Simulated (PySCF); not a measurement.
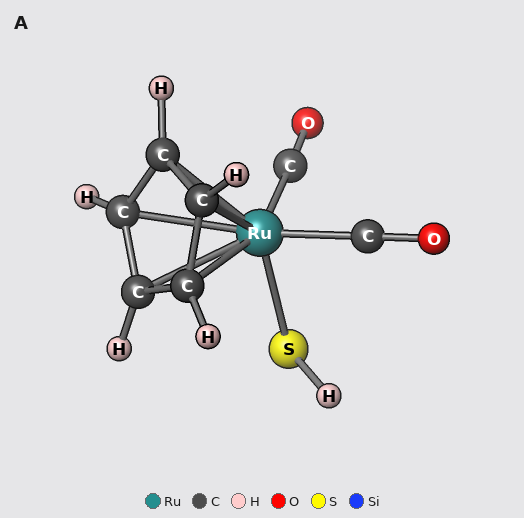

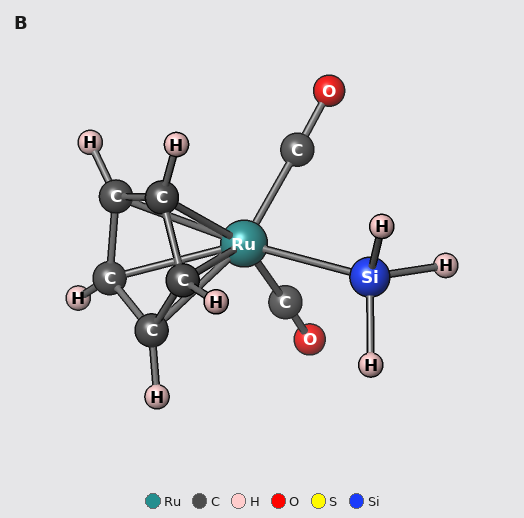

Two related species, optimised with PBE0-D3(BJ)/def2-SVP; properties computed with PySCF 2.14.0. Both: charge 0, singlet.

Identify both.

Answer. A is RuCp(CO)2(SH), B is RuCp(CO)2(SiH3).

Compare them. With PBE0/def2-SVPD, core potentials on Ru: dipole moment (D), HOMO–LUMO gap (eV), HOMO energy (Kohn–Sham orbital) (eV), lowest vertical singlet excitation (eV), mean static polarisability (bohr³). With PBE0-D3(BJ)/def2-SVP: mean Ru–C length (Å).

```json
{"quantity": "dipole moment (D)", "A": "5.13", "B": "4.30"}
{"quantity": "HOMO–LUMO gap (eV)", "A": "4.62", "B": "5.97"}
{"quantity": "HOMO energy (Kohn–Sham orbital) (eV)", "A": "−5.96", "B": "−6.93"}
{"quantity": "lowest vertical singlet excitation (eV)", "A": "3.04", "B": "4.38"}
{"quantity": "mean static polarisability (bohr³)", "A": "136.1", "B": "141.5"}
{"quantity": "mean Ru–C length (Å)", "A": "2.137", "B": "2.142"}
```

Each is one conformer, and no frequency run is at hand to confirm it as a minimum.

Wall times with 17 to 19 atoms in the input: TDDFT PBE0/def2-SVPD (2 runs), 1.7 to 2.5 min each; PBE0-D3(BJ)/def2-SVP geometry optimisation (2 runs), 6.8 to 9.3 min each. They ran on one thread of AMD EPYC 7R43 or Arm Neoverse V2. The times give a sense of scale, and aren't a controlled comparison. The hosts were shared with other jobs, which can slow a run.
